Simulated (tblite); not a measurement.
## Run report: C3H16OSi4, geometry relaxation (part 1 of 2)

The run: geometry relaxation of C3H16OSi4, SMILES CC(C)O[SiH2][SiH]([SiH3])[SiH3]. Method and program: GFN2-xTB geometry optimisation, gas phase (tblite 0.8.0).

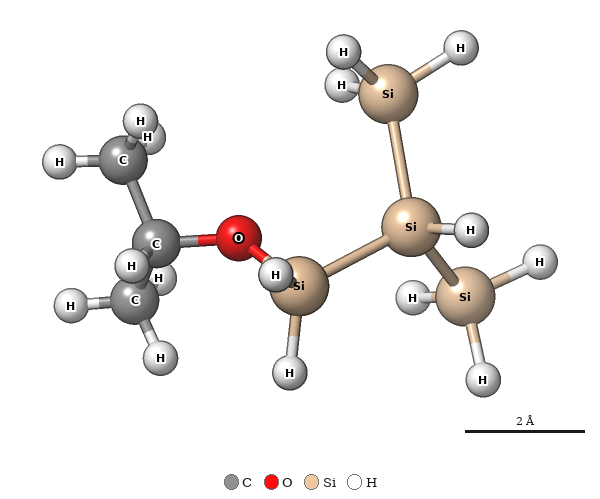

The starting structure (ball-and-stick view, seen at a tilt). Bond lengths as drawn: C–C 1.52 to 1.54 Å, C–H 1.07 to 1.11 Å, C–O 1.40 Å, H–Si 1.46 to 1.49 Å, O–Si 1.63 Å and Si–Si 2.31 to 2.33 Å.

### The input
```
{"job": {"kind": "relax", "xc": "GFN2-xTB", "basis": "xTB"}, "charge": 0, "multiplicity": 1}
C      2.352800     1.078700    -1.146000
C      2.112900     0.199100     0.064800
C      2.594200    -1.240500    -0.165100
O      0.749100     0.168900     0.368400
Si    -0.099300     1.069100     1.425700
Si    -2.125000     0.098200     0.884400
Si    -1.879000    -2.181500     0.469200
Si    -3.238300     1.211800    -0.821300
H      1.798900     0.680000    -1.993400
H      1.979900     2.085700    -0.935400
H      3.398700     1.124400    -1.392000
H      2.664000     0.611500     0.930300
H      3.643800    -1.255400    -0.378700
H      2.394900    -1.843000     0.711000
H      2.031900    -1.656500    -1.001000
H      0.479300     0.935100     2.778200
H      0.076400     2.511000     1.137900
H     -2.977400     0.250100     2.092600
H     -1.282300    -2.429200    -0.838200
H     -1.008100    -2.865100     1.447000
H     -3.148000    -2.923500     0.482000
H     -4.575100     0.653400    -1.094200
H     -3.451100     2.642200    -0.547600
H     -2.528300     1.134800    -2.101800
```

The first line tells a small driver script what to run in tblite; the rest is the geometry in Å.

Launched with:
```bash
OMP_NUM_THREADS=1 python <driver script> task.json out
```

### What the program printed
```
step      E/eV     max force
  0    -696.34354    0.759
  1    -696.35801    0.116
  2    -696.35927    0.062
  3    -696.36008    0.044
  4    -696.36038    0.046
  5    -696.36078    0.034
  6    -696.36092    0.027
  7    -696.36102    0.017
  8    -696.36109    0.021
  9    -696.36114    0.020
 10    -696.36118    0.013
 11    -696.36121    0.009
```

### Trajectory as extended XYZ (Å, eV, eV/Å), 12 frames, from step=0 to step=11
```
24
Properties=species:S:1:pos:R:3:forces:R:3 step=0 energy=-696.34354
C     2.3528    1.0787   -1.1460   -0.4750   0.2490  -0.0430
C     2.1129    0.1991    0.0648    0.3410  -0.2670   0.4720
C     2.5942   -1.2405   -0.1651   -0.6860   0.2910  -0.1420
O     0.7491    0.1689    0.3684   -0.1490   0.0280   0.0740
Si   -0.0993    1.0691    1.4257    0.0420   0.0010  -0.0910
Si   -2.1250    0.0982    0.8844    0.1160   0.0000   0.0960
Si   -1.8790   -2.1815    0.4692    0.0090  -0.0820   0.2470
Si   -3.2383    1.2118   -0.8213   -0.1910   0.0340  -0.0510
H     1.7989    0.6800   -1.9934    0.0120   0.0190  -0.0350
H     1.9799    2.0857   -0.9354    0.1110  -0.1510  -0.0800
H     3.3987    1.1244   -1.3920    0.3310   0.0250  -0.0540
H     2.6640    0.6115    0.9303   -0.0740  -0.0040  -0.1290
H     3.6438   -1.2554   -0.3787    0.4530  -0.0080  -0.1330
H     2.3949   -1.8430    0.7110   -0.0340  -0.0640   0.1540
H     2.0319   -1.6565   -1.0010    0.1120  -0.0540   0.0210
H     0.4793    0.9351    2.7782   -0.0210  -0.0060  -0.0690
H     0.0764    2.5110    1.1379   -0.0160  -0.0770   0.0300
H    -2.9774    0.2501    2.0926   -0.0030   0.0060  -0.0020
H    -1.2823   -2.4292   -0.8382    0.0500  -0.0300  -0.1350
H    -1.0081   -2.8651    1.4470   -0.1040   0.0680  -0.1070
H    -3.1480   -2.9235    0.4820    0.0410   0.0120  -0.0060
H    -4.5751    0.6534   -1.0942    0.1010   0.0630   0.0320
H    -3.4511    2.6422   -0.5476    0.0130  -0.0810  -0.0450
H    -2.5283    1.1348   -2.1018    0.0220   0.0280  -0.0060
24
Properties=species:S:1:pos:R:3:forces:R:3 step=1 energy=-696.35801
C     2.3460    1.0822   -1.1466    0.0570  -0.0490   0.0380
C     2.1178    0.1953    0.0715   -0.0420  -0.0020   0.0680
C     2.5844   -1.2363   -0.1672    0.0530   0.0450   0.0280
O     0.7469    0.1693    0.3694   -0.0040  -0.0120   0.0620
Si   -0.0987    1.0691    1.4245    0.0050   0.0230  -0.0320
Si   -2.1234    0.0982    0.8858    0.0760   0.0070   0.0590
Si   -1.8789   -2.1826    0.4727    0.0100  -0.0370   0.1050
Si   -3.2411    1.2123   -0.8220   -0.0890   0.0050  -0.0280
H     1.7991    0.6803   -1.9939   -0.0380  -0.0010  -0.0570
H     1.9814    2.0835   -0.9365    0.0120   0.0440  -0.0280
H     3.4035    1.1248   -1.3927   -0.0020   0.0250   0.0060
H     2.6630    0.6114    0.9285    0.0250   0.0360   0.0320
H     3.6503   -1.2555   -0.3806   -0.0290   0.0030  -0.0430
H     2.3945   -1.8440    0.7132   -0.0340   0.0040   0.0350
H     2.0335   -1.6573   -1.0007   -0.0070  -0.0710  -0.0910
H     0.4790    0.9350    2.7772   -0.0210  -0.0060  -0.0630
H     0.0762    2.5099    1.1383   -0.0130  -0.0530   0.0240
H    -2.9775    0.2502    2.0926   -0.0020   0.0080   0.0030
H    -1.2815   -2.4297   -0.8401    0.0160  -0.0160  -0.0540
H    -1.0096   -2.8641    1.4454   -0.0550   0.0270  -0.0500
H    -3.1474   -2.9234    0.4820    0.0250   0.0020  -0.0020
H    -4.5736    0.6543   -1.0937    0.0400   0.0400   0.0190
H    -3.4509    2.6410   -0.5482    0.0050  -0.0480  -0.0380
H    -2.5280    1.1353   -2.1019    0.0120   0.0280   0.0060
24
Properties=species:S:1:pos:R:3:forces:R:3 step=2 energy=-696.35927
C     2.3464    1.0817   -1.1461    0.0180  -0.0340   0.0160
C     2.1175    0.1950    0.0729   -0.0340   0.0200   0.0270
C     2.5846   -1.2354   -0.1669    0.0180  -0.0210   0.0050
O     0.7468    0.1691    0.3704    0.0120  -0.0250   0.0460
Si   -0.0986    1.0695    1.4239   -0.0050   0.0210  -0.0140
Si   -2.1222    0.0983    0.8867    0.0490   0.0080   0.0370
Si   -1.8787   -2.1832    0.4745    0.0070  -0.0120   0.0350
Si   -3.2425    1.2124   -0.8225   -0.0340  -0.0100  -0.0120
H     1.7986    0.6803   -1.9948   -0.0140   0.0090  -0.0200
H     1.9817    2.0840   -0.9370    0.0190   0.0210  -0.0280
H     3.4037    1.1252   -1.3927   -0.0020   0.0180   0.0090
H     2.6633    0.6120    0.9288    0.0240   0.0350   0.0400
H     3.6503   -1.2555   -0.3813   -0.0290   0.0070  -0.0360
H     2.3939   -1.8439    0.7138   -0.0240   0.0170   0.0110
H     2.0335   -1.6584   -1.0020    0.0200  -0.0390  -0.0380
H     0.4787    0.9349    2.7763   -0.0170  -0.0060  -0.0520
H     0.0760    2.5091    1.1387   -0.0110  -0.0330   0.0180
H    -2.9775    0.2503    2.0926   -0.0010   0.0080   0.0040
H    -1.2813   -2.4299   -0.8410    0.0000  -0.0090  -0.0170
H    -1.0105   -2.8637    1.4446   -0.0280   0.0040  -0.0190
H    -3.1470   -2.9233    0.4819    0.0170  -0.0030   0.0000
H    -4.5729    0.6549   -1.0934    0.0060   0.0250   0.0120
H    -3.4508    2.6402   -0.5488    0.0010  -0.0300  -0.0340
H    -2.5278    1.1357   -2.1018    0.0070   0.0280   0.0100
24
Properties=species:S:1:pos:R:3:forces:R:3 step=3 energy=-696.36008
C     2.3467    1.0808   -1.1456   -0.0100   0.0030  -0.0050
C     2.1167    0.1953    0.0744    0.0050   0.0070  -0.0020
C     2.5846   -1.2355   -0.1668   -0.0110  -0.0280  -0.0090
O     0.7469    0.1684    0.3720    0.0120  -0.0270   0.0330
Si   -0.0987    1.0702    1.4233   -0.0090   0.0060  -0.0030
Si   -2.1204    0.0986    0.8882    0.0110   0.0050   0.0090
Si   -1.8785   -2.1838    0.4762    0.0030   0.0160  -0.0330
Si   -3.2441    1.2122   -0.8230    0.0260  -0.0240   0.0100
H     1.7980    0.6806   -1.9956    0.0060   0.0120   0.0110
H     1.9824    2.0846   -0.9380    0.0230  -0.0050  -0.0270
H     3.4040    1.1258   -1.3925   -0.0080   0.0060   0.0140
H     2.6640    0.6131    0.9299    0.0110   0.0210   0.0260
H     3.6498   -1.2553   -0.3826   -0.0240   0.0080  -0.0250
H     2.3931   -1.8435    0.7145   -0.0150   0.0150  -0.0020
H     2.0341   -1.6598   -1.0034    0.0320  -0.0140   0.0000
H     0.4781    0.9347    2.7744   -0.0100  -0.0060  -0.0300
H     0.0756    2.5078    1.1393   -0.0070   0.0000   0.0090
H    -2.9775    0.2506    2.0927    0.0020   0.0090   0.0050
H    -1.2811   -2.4303   -0.8419   -0.0140  -0.0030   0.0170
H    -1.0116   -2.8634    1.4438    0.0020  -0.0200   0.0140
H    -3.1464   -2.9234    0.4819    0.0080  -0.0070   0.0020
H    -4.5725    0.6559   -1.0930   -0.0290   0.0090   0.0040
H    -3.4507    2.6391   -0.5500   -0.0040  -0.0080  -0.0280
H    -2.5276    1.1366   -2.1015    0.0040   0.0250   0.0100
24
Properties=species:S:1:pos:R:3:forces:R:3 step=4 energy=-696.36038
C     2.3466    1.0805   -1.1454   -0.0130   0.0090  -0.0050
C     2.1165    0.1954    0.0751    0.0170   0.0010  -0.0060
C     2.5844   -1.2358   -0.1669   -0.0160  -0.0140  -0.0080
O     0.7471    0.1677    0.3733    0.0130  -0.0240   0.0240
Si   -0.0989    1.0705    1.4230   -0.0080  -0.0010  -0.0010
Si   -2.1195    0.0987    0.8889   -0.0070   0.0020  -0.0010
Si   -1.8783   -2.1838    0.4764    0.0010   0.0200  -0.0390
Si   -3.2443    1.2117   -0.8230    0.0340  -0.0260   0.0170
H     1.7979    0.6808   -1.9958    0.0090   0.0090   0.0160
H     1.9830    2.0848   -0.9388    0.0180  -0.0040  -0.0220
H     3.4040    1.1262   -1.3921   -0.0080   0.0000   0.0130
H     2.6644    0.6139    0.9308    0.0020   0.0100   0.0100
H     3.6492   -1.2551   -0.3836   -0.0150   0.0060  -0.0190
H     2.3925   -1.8432    0.7147   -0.0110   0.0110  -0.0050
H     2.0349   -1.6607   -1.0041    0.0260  -0.0070   0.0080
H     0.4777    0.9345    2.7732   -0.0060  -0.0060  -0.0150
H     0.0753    2.5074    1.1397   -0.0050   0.0140   0.0040
H    -2.9775    0.2509    2.0929    0.0040   0.0090   0.0050
H    -1.2813   -2.4305   -0.8420   -0.0140  -0.0020   0.0190
H    -1.0120   -2.8636    1.4436    0.0070  -0.0230   0.0190
H    -3.1460   -2.9235    0.4820    0.0050  -0.0070   0.0020
H    -4.5728    0.6564   -1.0927   -0.0330   0.0050   0.0020
H    -3.4508    2.6385   -0.5509   -0.0050  -0.0020  -0.0250
H    -2.5274    1.1374   -2.1012    0.0040   0.0220   0.0070
24
Properties=species:S:1:pos:R:3:forces:R:3 step=5 energy=-696.36078
C     2.3464    1.0803   -1.1452   -0.0090   0.0120   0.0010
C     2.1167    0.1956    0.0759    0.0200  -0.0040  -0.0080
C     2.5839   -1.2363   -0.1671   -0.0100   0.0100  -0.0040
O     0.7477    0.1662    0.3755    0.0130  -0.0150   0.0100
Si   -0.0993    1.0709    1.4224   -0.0030  -0.0070  -0.0030
Si   -2.1184    0.0990    0.8899   -0.0270  -0.0050  -0.0100
Si   -1.8781   -2.1834    0.4759    0.0010   0.0120  -0.0190
Si   -3.2439    1.2105   -0.8226    0.0220  -0.0190   0.0170
H     1.7978    0.6814   -1.9958    0.0070   0.0000   0.0130
H     1.9843    2.0851   -0.9405    0.0070   0.0060  -0.0100
H     3.4037    1.1266   -1.3914   -0.0020  -0.0090   0.0100
H     2.6650    0.6151    0.9320   -0.0070  -0.0080  -0.0140
H     3.6481   -1.2547   -0.3853    0.0010   0.0010  -0.0070
H     2.3914   -1.8424    0.7150   -0.0040   0.0020  -0.0070
H     2.0364   -1.6621   -1.0049    0.0090   0.0000   0.0100
H     0.4770    0.9341    2.7712    0.0010  -0.0060   0.0100
H     0.0748    2.5070    1.1404   -0.0040   0.0280  -0.0030
H    -2.9774    0.2514    2.0932    0.0050   0.0080   0.0050
H    -1.2818   -2.4308   -0.8418   -0.0080  -0.0020   0.0080
H    -1.0126   -2.8643    1.4438    0.0040  -0.0180   0.0120
H    -3.1453   -2.9238    0.4821    0.0030  -0.0040   0.0020
H    -4.5739    0.6573   -1.0923   -0.0220   0.0030   0.0030
H    -3.4509    2.6376   -0.5528   -0.0040   0.0000  -0.0200
H    -2.5270    1.1390   -2.1007    0.0060   0.0150   0.0020
```
